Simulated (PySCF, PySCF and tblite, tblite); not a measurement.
# C₃H₅N: a path driven as rotation about a bond, and NMR exchange

How fast is rotation about a bond in C₃H₅N (`[H]/N=C\C=C`), and when do the exchanging lines merge?

Programs: PySCF 2.14.0 with density-fitted response routines of our own, and tblite 0.8.0. All values are computed, except where a source is named. Atoms count from 0 throughout.

## Step 1: The molecule as given

9 atoms, charge 0, multiplicity 1; geometry from: force field or distance geometry start.

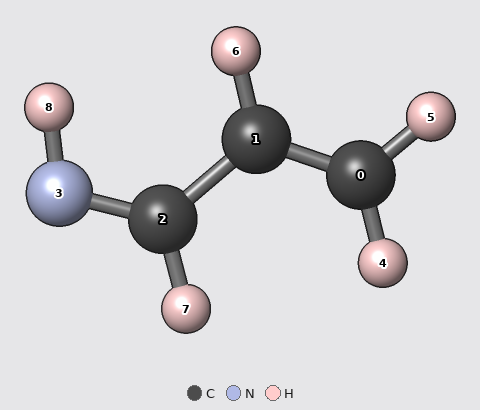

The starting geometry (carbon dark grey, nitrogen light blue, hydrogen pink), atoms numbered.

## Step 2: GFN2-xTB relaxation, start minimum

What the job is given:

```
{"job": {"xc": "GFN2-xTB", "basis": "xTB", "kind": "relax"}, "charge": 0, "multiplicity": 1}
C     -1.486700     0.033900     0.138600
C     -0.241800    -0.410400     0.117600
C      0.874200     0.499800    -0.213500
N      2.106100     0.169000    -0.263600
H     -1.748100     1.064600    -0.089200
H     -2.320400    -0.629600     0.388400
H      0.004600    -1.440500     0.360500
H      0.595400     1.549900    -0.449200
H      2.230400    -0.830800    -0.014800
```

Command:

```console
OMP_NUM_THREADS=1 python ens_run.py task.json out
```

One launch serves the whole session.

Log:

```text
step      E/eV     max force
  0    -321.57529    1.170
  1    -321.60648    0.804
  2    -321.62134    0.401
  3    -321.62712    0.195
  4    -321.62934    0.156
  5    -321.63048    0.140
  6    -321.63225    0.122
  7    -321.63368    0.080
  8    -321.63410    0.070
  9    -321.63461    0.060
 10    -321.63492    0.072
 11    -321.63510    0.046
 12    -321.63521    0.026
 13    -321.63529    0.025
 14    -321.63535    0.022
 15    -321.63538    0.014
 16    -321.63540    0.012
 17    -321.63541    0.012
 18    -321.63543    0.010
 19    -321.63543    0.006
 20    -321.63543    0.006
 21    -321.63544    0.007
 22    -321.63544    0.011
 23    -321.63545    0.013
 24    -321.63546    0.008
 25    -321.63546    0.005
 26    -321.63546    0.005
 27    -321.63546    0.004
 28    -321.63546    0.003
```

Gain 0.060 eV; displacement 0.03 Å root mean square.

## Step 3: Relaxed scan, rotation

What the job is given:

```
{"job": {"xc": "GFN2-xTB", "basis": "xTB", "coordinate": [["t", [1, 2, 3, 8], 0.5], ["t", [7, 2, 3, 8], 0.5]], "kind": "drive"}, "charge": 0, "multiplicity": 1}
C     -1.510454     0.032160     0.142134
C     -0.252310    -0.391346     0.120637
C      0.870588     0.477092    -0.209762
N      2.092092     0.170162    -0.255941
H     -1.761483     1.055038    -0.088320
H     -2.332125    -0.619401     0.388209
H     -0.009270    -1.421774     0.353558
H      0.624412     1.509787    -0.443778
H      2.292112    -0.805723    -0.031915
```

Log:

```text
point  coordinate     E/eV
  0    -76.100     -321.57553
  1    -62.100     -321.39958
  2    -47.900     -321.12258
  3    -32.700     -320.78169
  4    -15.000     -320.64899
  5      0.800     -318.97147
  6     15.000     -320.64934
  7     31.300     -320.72461
  8     47.800     -321.11834
  9     62.000     -321.38235
 10     76.000     -321.54719
 11     90.000     -321.60465
```

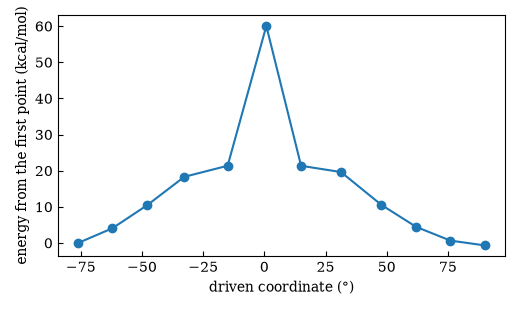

Energy along the scan.

## Step 4: Nudged elastic band, leg 1

Changed since step 3:

```diff
@@ -1,2 +1,2 @@
-{"job": {"xc": "GFN2-xTB", "basis": "xTB", "coordinate": [["t", [1, 2, 3, 8], 0.5], ["t", [7, 2, 3, 8], 0.5]], "kind": "drive"}, "charge": 0, "multiplicity": 1}
+{"job": {"xc": "GFN2-xTB", "basis": "xTB", "kind": "neb"}, "charge": 0, "multiplicity": 1}
 C     -1.510454     0.032160     0.142134
```

Log:

```text
image   E - E0 / eV
  0       0.0000
  1       5.1734
  2       3.8192
  3       0.2342
  4       0.0550
  5       0.0328
  6       0.0307
```

The run did not converge, so its numbers are no properties of the molecule.

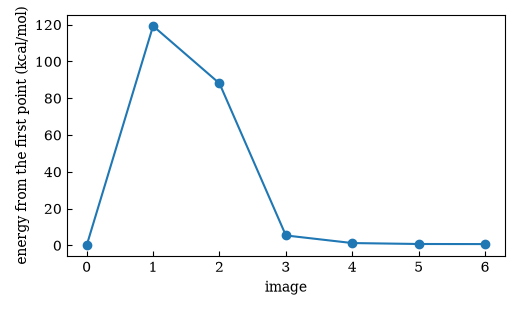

Energy along the band.

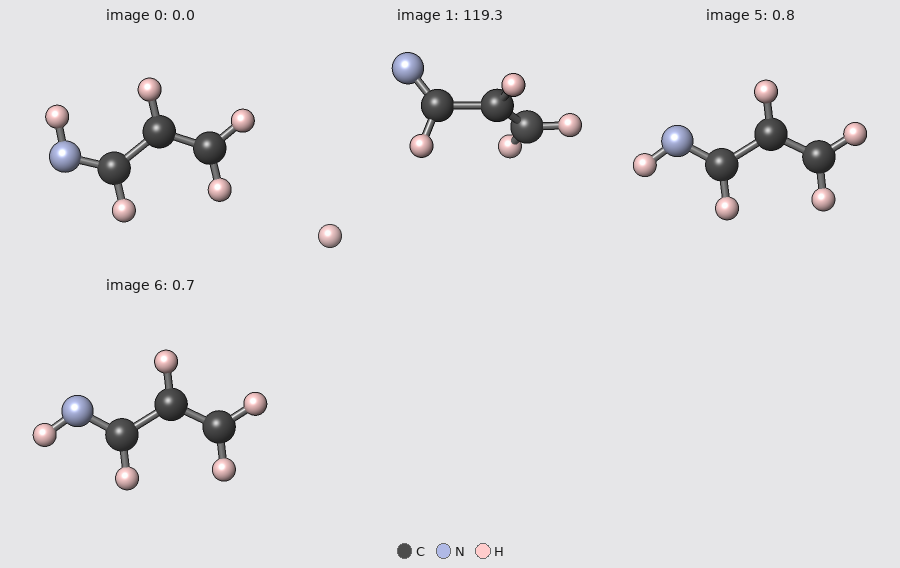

Images along the band, with energies in kcal/mol.

## Step 5: Saddle search, leg 1

What the job is given:

```
{"job": {"xc": "GFN2-xTB", "basis": "xTB", "kind": "saddle"}, "charge": 0, "multiplicity": 1}
C     -1.588397     0.084269    -0.044922
C     -0.373967    -0.497781    -0.431582
C      0.831378     0.158211    -0.048871
N      2.095894     0.030753    -0.049444
H     -1.846844     1.155214    -0.153144
H     -2.453042    -0.486099     0.335346
H     -0.280930    -1.519939     0.112309
H      0.523008     1.053068     0.488871
H      3.092899     0.022305    -0.208562
```

Log:

```text
step      E/eV     max force
  0    -318.97147   5.0640
  1    -319.63515   3.3726
  2    -320.11795   2.0808
  3    -320.40445   1.2639
  4    -320.54484   0.6651
  5    -320.61356   0.4251
  6    -320.64589   0.1367
  7    -320.64899   0.0414
  8    -320.64929   0.0073
  9    -320.64932   0.0051
 10    -320.64932   0.0014
lowest wavenumbers (cm-1): -1136.3 130.5 307.7 452.0 546.6 554.2
```

Point group Cs; 1 imaginary mode, 1136i cm⁻¹, carried by H8, N3. Steps downhill from it reached both ends.

At the saddle the angle C2–N3–H8 (180°) is nearly straight.

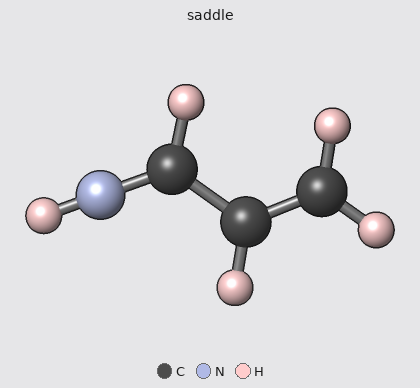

The saddle point.

## Step 6: DFT refinement, start: B3LYP-D3(BJ)/def2-SVP

What the job is given:

```
{"job": {"xc": "B3LYP", "basis": "def2-SVP", "kind": "refine"}, "charge": 0, "multiplicity": 1}
C     -1.510454     0.032160     0.142134
C     -0.252310    -0.391346     0.120637
C      0.870588     0.477092    -0.209762
N      2.092092     0.170162    -0.255941
H     -1.761483     1.055038    -0.088320
H     -2.332125    -0.619401     0.388209
H     -0.009270    -1.421774     0.353558
H      0.624412     1.509787    -0.443778
H      2.292112    -0.805723    -0.031915
```

Log:

```text
step      E/eV     max force
  0     -4678.11433   1.3003
  1     -4678.16286   0.1812
  2     -4678.16357   0.0359
  3     -4678.16362   0.0062
```

Wall time 10 s (1 thread of Arm Neoverse V1, shared host); peak memory 0.42 GiB.

Gain 0.049 eV; displacement 0.03 Å root mean square.

**DFT refinement, saddle of leg 1: B3LYP-D3(BJ)/def2-SVP**

What the job is given:

```
{"job": {"xc": "B3LYP", "basis": "def2-SVP", "kind": "refine"}, "charge": 0, "multiplicity": 1}
C     -1.587228     0.004491     0.054916
C     -0.352188    -0.469332    -0.038005
C      0.830444     0.400118     0.014342
N      1.992958     0.002531    -0.068118
H     -1.771808     1.060843     0.174176
H     -2.456874    -0.630055     0.016785
H     -0.160445    -1.526880    -0.157614
H      0.590075     1.476420     0.137617
H      2.915067    -0.318137    -0.134099
```

Log:

```text
step      E/eV     max force
  0     -4676.95079   0.8264
  1     -4676.99387   0.1342
  2     -4676.99415   0.0203
  3     -4676.99410   0.0191
  4     -4676.99333   0.0570
  5     -4676.99415   0.0073
```

It took 15 s on 1 thread of Arm Neoverse V1, shared host; peak memory 0.42 GiB.

Relaxing gained 0.043 eV and moved the atoms by 0.02 Å on average (rms).

DFT refinement, end: B3LYP-D3(BJ)/def2-SVP:

What the job is given:

```
{"job": {"xc": "B3LYP", "basis": "def2-SVP", "kind": "refine"}, "charge": 0, "multiplicity": 1}
C     -1.564430     0.036369     0.041772
C     -0.366823    -0.422213    -0.301636
C      0.869952     0.199858     0.134593
N      1.977708    -0.277014    -0.232776
H     -1.677304     0.905667     0.670533
H     -2.473866    -0.434777    -0.289504
H     -0.248516    -1.291067    -0.932474
H      0.748812     1.081107     0.782211
H      2.802401     0.210250     0.110175
```

Log:

```text
step      E/eV     max force
  0     -4678.13990   1.2933
  1     -4678.19278   0.2891
  2     -4678.19423   0.0581
  3     -4678.19438   0.0064
```

Wall time 10 s (1 thread of Arm Neoverse V1, shared host); peak memory 0.42 GiB.

Relaxing gained 0.054 eV and moved the atoms by 0.04 Å on average (rms).

## Step 7: Shieldings, start: PBE0/pcSseg-1

What the job is given:

```
{"job": {"kind": "nmr", "xc": "PBE0", "basis": "pcSseg-1", "pop": false}, "charge": 0, "multiplicity": 1}
C     -1.513871     0.030048     0.142892
C     -0.241364    -0.390107     0.119353
C      0.888250     0.488400    -0.214458
N      2.123108     0.172607    -0.259799
H     -1.769638     1.068595    -0.090940
H     -2.338517    -0.641319     0.394185
H      0.002402    -1.433730     0.355691
H      0.620166     1.534129    -0.449188
H      2.243025    -0.822630    -0.022915
```

Log:

```text
coarse grid: 7424 points
cycle   1  E = -171.7492027224  dE =  3.440e-01  |g| = 3.581e-01  |ddm| = 2.616e+00
cycle   2  E = -171.7146250490  dE =  3.458e-02  |g| = 5.456e-01  |ddm| = 9.615e-01
cycle   3  E = -171.7794362634  dE = -6.481e-02  |g| = 1.046e-01  |ddm| = 5.932e-01
cycle   4  E = -171.7820545606  dE = -2.618e-03  |g| = 2.572e-02  |ddm| = 9.993e-02
cycle   5  E = -171.7822174487  dE = -1.629e-04  |g| = 6.560e-03  |ddm| = 3.312e-02
cycle   6  E = -171.7822264372  dE = -8.988e-06  |g| = 3.176e-03  |ddm| = 7.426e-03
cycle   7  E = -171.7822289695  dE = -2.532e-06  |g| = 5.727e-04  |ddm| = 2.728e-03
final grid: 71480 points
cycle   8  E = -171.8038698805  dE = -1.633e-05  |g| = 5.654e-03  |ddm| = 2.021e-02
cycle   9  E = -171.8038696412  dE =  2.393e-07  |g| = 5.866e-03  |ddm| = 1.035e-02
cycle  10  E = -171.8038777755  dE = -8.134e-06  |g| = 1.114e-03  |ddm| = 5.511e-03
cycle  11  E = -171.8038780816  dE = -3.061e-07  |g| = 1.821e-04  |ddm| = 1.028e-03
cycle  12  E = -171.8038780883  dE = -6.675e-09  |g| = 7.220e-05  |ddm| = 2.033e-04
cycle  13  E = -171.8038780894  dE = -1.150e-09  |g| = 2.305e-05  |ddm| = 6.611e-05
cycle  14  E = -171.8038780895  dE = -1.108e-10  |g| = 5.930e-06  |ddm| = 1.822e-05
converged SCF energy = -171.8038780895

GIAO shielding tensors (ppm)
atom      isotropic    diamagn.    paramagn.     s11        s22        s33       span
  0 C       50.855     255.329    -204.474    -63.953     51.617    164.900    228.853
  1 C       37.718     257.563    -219.845    -68.292     51.010    130.436    198.728
  2 C        8.275     252.061    -243.786   -106.459     20.107    111.176    217.635
  3 N     -101.184     323.074    -424.259   -410.938   -113.115    220.499    631.437
  4 H       25.459      30.588      -5.129     22.504     25.336     28.536      6.031
  5 H       25.427      29.378      -3.951     23.147     25.182     27.954      4.807
  6 H       25.247      32.296      -7.049     22.319     24.980     28.441      6.122
  7 H       23.350      29.915      -6.565     21.413     22.352     26.285      4.872
  8 H       21.228      33.389     -12.160     12.022     25.051     26.612     14.591
```

It took 3.4 s on 1 thread of Arm Neoverse V1, shared host; peak memory 0.44 GiB.

Key values: HOMO -7.75 eV, LUMO -1.43 eV; dipole 2.66 D.

## Step 8: Shieldings, saddle of leg 1: PBE0/pcSseg-1

What the job is given:

```
{"job": {"kind": "nmr", "xc": "PBE0", "basis": "pcSseg-1", "pop": false}, "charge": 0, "multiplicity": 1}
C     -1.602442     0.008694     0.055911
C     -0.358438    -0.478736    -0.038692
C      0.841362     0.395270     0.013480
N      2.018943     0.008152    -0.068465
H     -1.772499     1.084523     0.176641
H     -2.485968    -0.633407     0.017306
H     -0.166965    -1.550595    -0.159823
H      0.569040     1.479094     0.138743
H      2.956967    -0.312996    -0.135102
```

Log:

```text
coarse grid: 7424 points
cycle   1  E = -171.7009831037  dE =  4.203e-01  |g| = 3.954e-01  |ddm| = 2.649e+00
cycle   2  E = -171.6622288873  dE =  3.875e-02  |g| = 5.840e-01  |ddm| = 8.495e-01
cycle   3  E = -171.7347706428  dE = -7.254e-02  |g| = 1.145e-01  |ddm| = 6.261e-01
cycle   4  E = -171.7381069441  dE = -3.336e-03  |g| = 1.924e-02  |ddm| = 1.225e-01
cycle   5  E = -171.7381965681  dE = -8.962e-05  |g| = 5.007e-03  |ddm| = 1.951e-02
cycle   6  E = -171.7382015803  dE = -5.012e-06  |g| = 2.199e-03  |ddm| = 5.369e-03
final grid: 71480 points
cycle   7  E = -171.7604183347  dE = -1.316e-05  |g| = 6.159e-03  |ddm| = 2.063e-02
cycle   8  E = -171.7604111184  dE =  7.216e-06  |g| = 8.068e-03  |ddm| = 1.061e-02
cycle   9  E = -171.7604276465  dE = -1.653e-05  |g| = 1.581e-03  |ddm| = 6.576e-03
cycle  10  E = -171.7604283007  dE = -6.542e-07  |g| = 1.012e-04  |ddm| = 1.412e-03
cycle  11  E = -171.7604283000  dE =  6.317e-10  |g| = 1.184e-04  |ddm| = 1.733e-04
cycle  12  E = -171.7604283031  dE = -3.072e-09  |g| = 1.398e-05  |ddm| = 9.598e-05
cycle  13  E = -171.7604283032  dE = -3.956e-11  |g| = 6.177e-06  |ddm| = 2.187e-05
converged SCF energy = -171.7604283032

GIAO shielding tensors (ppm)
atom      isotropic    diamagn.    paramagn.     s11        s22        s33       span
  0 C       46.305     255.256    -208.951    -80.974     50.659    169.229    250.203
  1 C       32.682     254.195    -221.514    -82.285     51.329    129.002    211.287
  2 C       31.509     250.246    -218.737    -23.730     13.381    104.876    128.606
  3 N     -179.741     325.039    -504.780   -814.426    -52.446    327.649   1142.074
  4 H       25.297      30.276      -4.978     21.783     25.499     28.611      6.828
  5 H       24.805      28.906      -4.101     21.694     25.297     27.424      5.730
  6 H       25.404      30.839      -5.435     22.306     25.042     28.863      6.557
  7 H       21.922      28.728      -6.806     19.506     20.722     25.538      6.032
  8 H        7.831      32.238     -24.407    -21.156     21.782     22.866     44.022
```

Wall time 5.2 s (1 thread of Arm Neoverse V1, shared host); peak memory 0.44 GiB.

This run: HOMO -6.00 eV, LUMO -1.11 eV; dipole 0.35 D.

Orbitals, density, ELF and potential are computed afterwards from the orbital file.

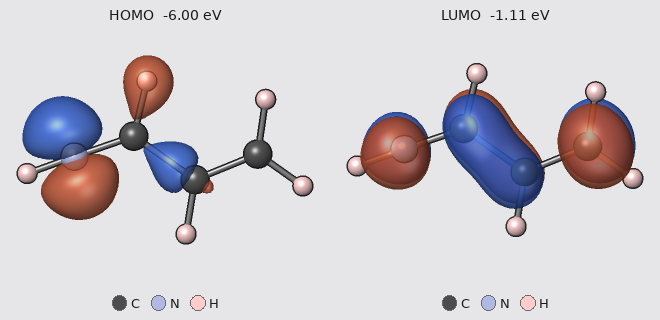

PBE0/pcSseg-1 orbitals near the gap, drawn at the value that encloses 70 % of each; the two colours are the two signs.

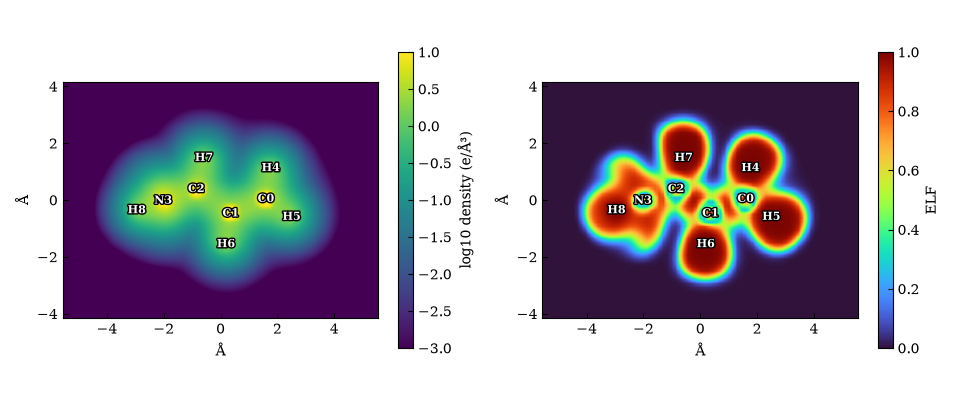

Density (left) and ELF (right) in a plane through or near 9 of the atoms.

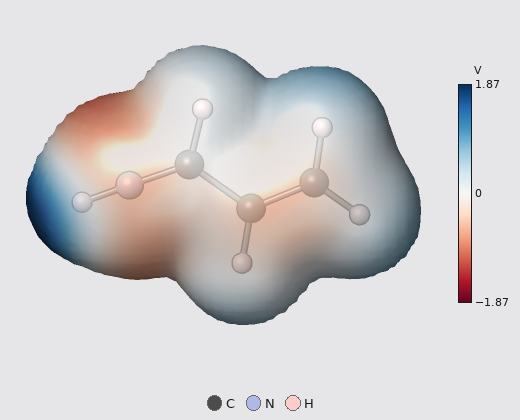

The potential that a unit positive charge feels on the 0.002 e/bohr³ surface, from -0.99 V near N3 to 1.87 V near H8.

(Continued in part 2 of 3.)
